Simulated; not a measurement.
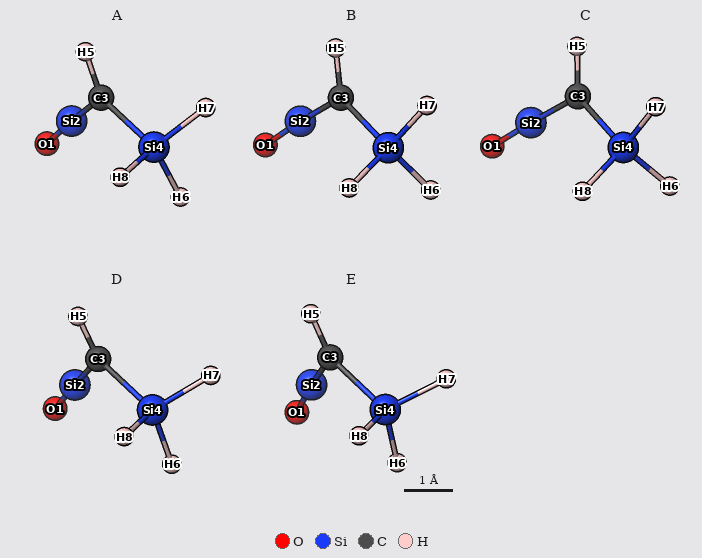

5 geometries from one relaxation of CH4OSi2, in shuffled order. The picture is a ball-and-stick view, seen from a free direction.

All numbers below come from RKS PBE0-D4/def2-TZVP. (force threshold 0.005 eV/Å; at most 200 steps)

Q: Order the frames from highest to lowest energy.

A: C, B, A, D, E. They are steps 0, 5, 8, 10, 21, at +0.206 eV, +0.084 eV, +0.033 eV, +0.016 eV relative to the last. Over 20 accepted moves (21 points after the start) the energy falls by 0.206 eV. The largest force component goes from 2.3 to 0.0019 eV/Å. The line search rejected the trial step at point 20 of the run, counted from 0. H6 moves most after the best rigid fit: 0.91 Å. Largest moves by element: H 0.91 Å, O 0.84 Å, C 0.39 Å, Si 0.32 Å. Among the contacts that change: Si2–Si4 3.236 → 2.918 Å, Si2–C3 1.752 → 1.682 Å, C3–Si4 1.879 → 1.836 Å, Si4–H6 1.472 → 1.496 Å. Among the angles between lasting bonds that change: Si2–C3–Si4 126.0° → 112.0°, Si4–C3–H5 116.9° → 126.5°, C3–Si4–H6 111.1° → 105.1°. Among other motions, groups turn about C3–Si4 by about 55°.

Timing: the PBE0-D4/def2-TZVP relaxation behind this (8 atoms in its input) needed 25 s of wall time on 2 threads of AMD EPYC 9R45. The command was `dft run in.yaml --threads 2 --pin off --events-out ev --progress --plain --max-ram 4352MiB`. The host was shared, and the program was a development build.
